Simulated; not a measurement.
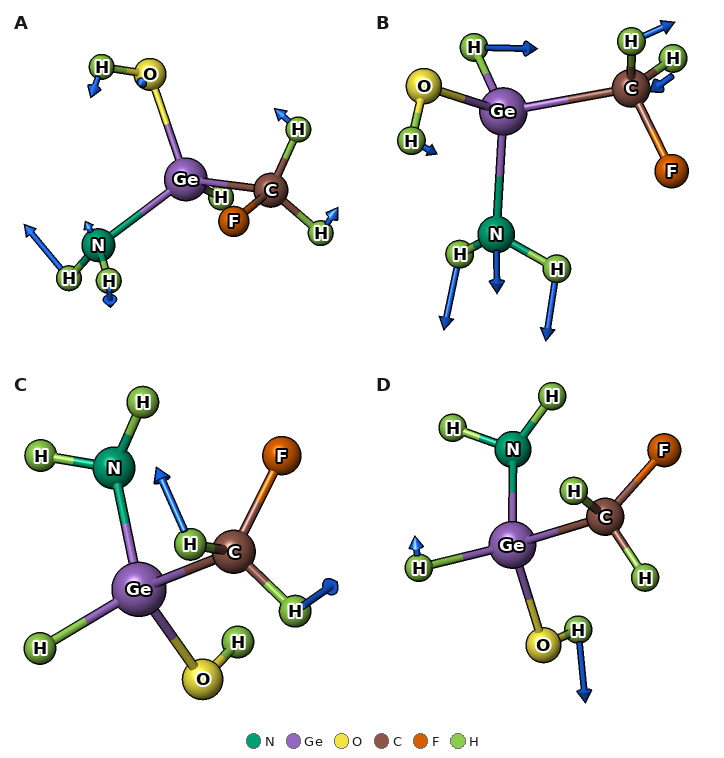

4 normal modes of one molecule or complex, as arrows. Harmonic vibrations computed with RKS PBE0-D4/def2-TZVP at a stationary point of the same level.

**Match the panels to the wavenumbers 213 cm⁻¹, 714 cm⁻¹, 938 cm⁻¹, 1468 cm⁻¹.**

A: 213 cm⁻¹
B: 714 cm⁻¹
C: 1468 cm⁻¹, H–C–H bending
D: 938 cm⁻¹, Ge–O–H bending

Time and hardware: the PBE0-D4/def2-TZVP vibrational analysis behind this (11 atoms in its input) needed 3.1 min on 4 threads of Arm Neoverse V2. The host was shared, so the time is rough. The program was a development build.
